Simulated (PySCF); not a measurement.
# Atomic calculation, with input and output: Eu⁺

Eu⁺, configuration 1s2 2s2 2p6 3s2 3p6 3d10 4s2 4p6 4d10 4f6 5s2 5p6 6s1 7s1, multiplicity 9. Computed at this level: unrestricted r2SCAN, cc-pVDZ-X2C, spin-free X2C-1e, Gaussian nucleus (PySCF).

Input file:
```python
from pyscf import gto, scf, dft, mp, cc
import basis_set_exchange as bse
mol = gto.M(atom="Eu 0 0 0", charge=1, spin=8, symmetry="D2h",
            basis=gto.basis.parse(bse.get_basis("cc-pVDZ-X2C", elements=["Eu"], fmt="nwchem")),
            nucmod="G")
mf = dft.UKS(mol, xc="R2SCAN").sfx2c1e()
mf.irrep_nelec = {'Ag': (11, 9), 'B1g': (2, 2), 'B2g': (2, 2), 'B3g': (2, 2), 'Au': (1, 0), 'B1u': (6, 4), 'B2u': (6, 4), 'B3u': (5, 4)}
mf.kernel()
```

The script is an equivalent of what the driver set up; the driver started from orbitals of its own, so the log can be shorter than this script's would be, and it computed the properties (radii, ⟨L²⟩, response) afterwards. It held the occupations shell by shell, which the script's counts by irreducible representation don't always enforce.

Hardware: 1 CPU thread, shared host.

Log (extracts):
```
damping factor = 0
level_shift factor = 0
DIIS = <class 'pyscf.scf.diis.CDIIS'>
diis_start_cycle = 1
diis_space = 10
diis_damp = 0
SCF conv_tol = 1e-09
SCF conv_tol_grad = None
number electrons alpha = 35  beta = 27
XC functionals = R2SCAN
    J. W. Furness, A. D. Kaplan, J. Ning, J. P. Perdew, and J. Sun.,  J. Phys. Chem. Lett. 11, 8208-8215 (2020)
    J. W. Furness, A. D. Kaplan, J. Ning, J. P. Perdew, and J. Sun.,  J. Phys. Chem. Lett. 11, 9248-9248 (2020)
    J. W. Furness, A. D. Kaplan, J. Ning, J. P. Perdew, and J. Sun.,  J. Phys. Chem. Lett. 11, 8208-8215 (2020)
    J. W. Furness, A. D. Kaplan, J. Ning, J. P. Perdew, and J. Sun.,  J. Phys. Chem. Lett. 11, 9248-9248 (2020)
cycle= 1 E= -10842.9684762181  delta_E= -0.013  |g|= 0.156  |ddm|= 1.31
cycle= 2 E= -10842.9668592905  delta_E= 0.00162  |g|= 0.183  |ddm|= 0.421
cycle= 3 E= -10842.9716833565  delta_E= -0.00482  |g|= 0.00756  |ddm|= 0.279
cycle= 4 E= -10842.9717066477  delta_E= -2.33e-05  |g|= 0.003  |ddm|= 0.0368
cycle= 5 E= -10842.9717015877  delta_E= 5.06e-06  |g|= 0.0024  |ddm|= 0.00949
cycle= 6 E= -10842.9716917773  delta_E= 9.81e-06  |g|= 0.0007  |ddm|= 0.0344
cycle= 7 E= -10842.9716911603  delta_E= 6.17e-07  |g|= 0.000124  |ddm|= 0.0109
cycle= 8 E= -10842.9716911401  delta_E= 2.02e-08  |g|= 3.83e-05  |ddm|= 0.00235
cycle= 9 E= -10842.9716911383  delta_E= 1.8e-09  |g|= 1.18e-05  |ddm|= 0.000561
cycle= 10 E= -10842.9716911381  delta_E= 1.75e-10  |g|= 4.25e-06  |ddm|= 0.000205
converged SCF energy = -10842.9716911381  <S^2> = 20.004317  2S+1 = 9.0009594
```

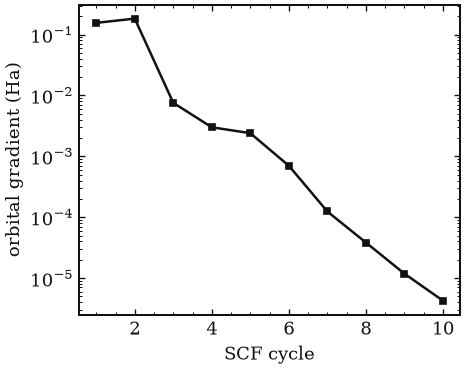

Figure 1. Convergence: orbital gradient against the SCF cycle. The residual falls almost steadily, with no more than small rises or pauses. It goes from 0.16 to 4.2×10⁻⁶ in 10 steps.

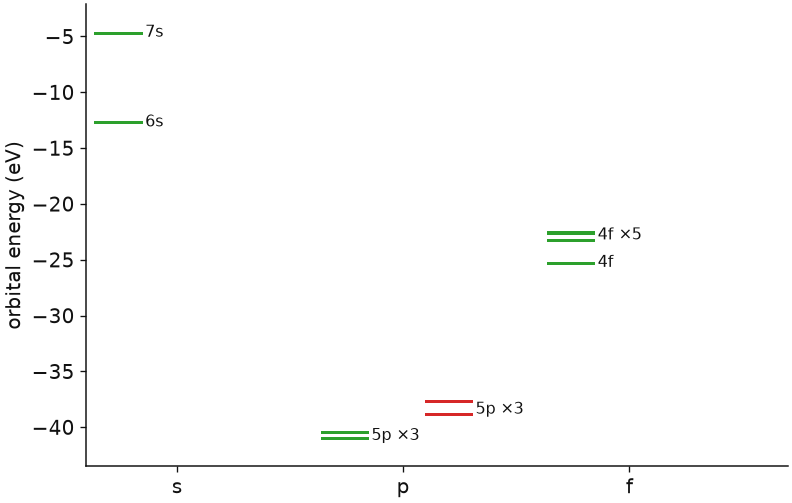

Figure 2. Orbital energies of the mean field, from the top down to −41.0 eV, by angular momentum, α spin at the left of each column and β at the right; ×n counts the orbitals under one label. Empty levels that the record names by l alone aren't drawn. The highest filled orbital is 7s α at −4.66 eV, the lowest empty one f α at −22.2 eV.

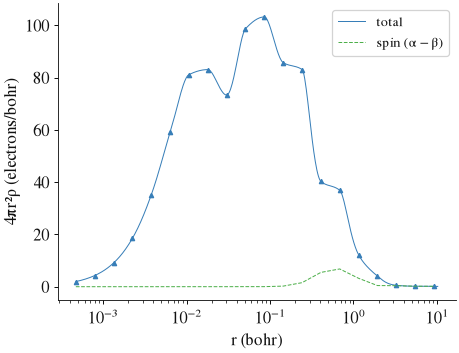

Figure 3. Spherically averaged radial density 4πr²ρ of the mean field and its spin part; markers are the stored points, which are sparse, and the line is a monotone interpolation between them. The largest stored value is 103 electrons/bohr at r = 0.086 bohr. Root-mean-square radii of the shells: 4d 0.703, 4f 0.980, 5s 1.44, 5p 1.67, 6s 3.89, 7s 8.10 bohr.

Key numbers:

| quantity | value |
| --- | --- |
| outcome | converged |
| total energy | −10842.9717 hartree |
| ⟨S²⟩ | 20.004 |
| ⟨L²⟩ | 12.01 |
| SCF iterations | 10 |
| CPU time | 4.1 s (integrals apart) |

Notes:

The driver held the occupations shell by shell, and empty f and d levels lie below the filled 7s. The script shown fixes the counts by irreducible representation only, so by itself it can fall to another configuration. Radii and densities are those of the two-component orbitals, without the picture-change correction, so the innermost s shells come out slightly too small (about 1 % for 1s near Z = 40, more for heavier atoms). This is not the ground configuration of the species.
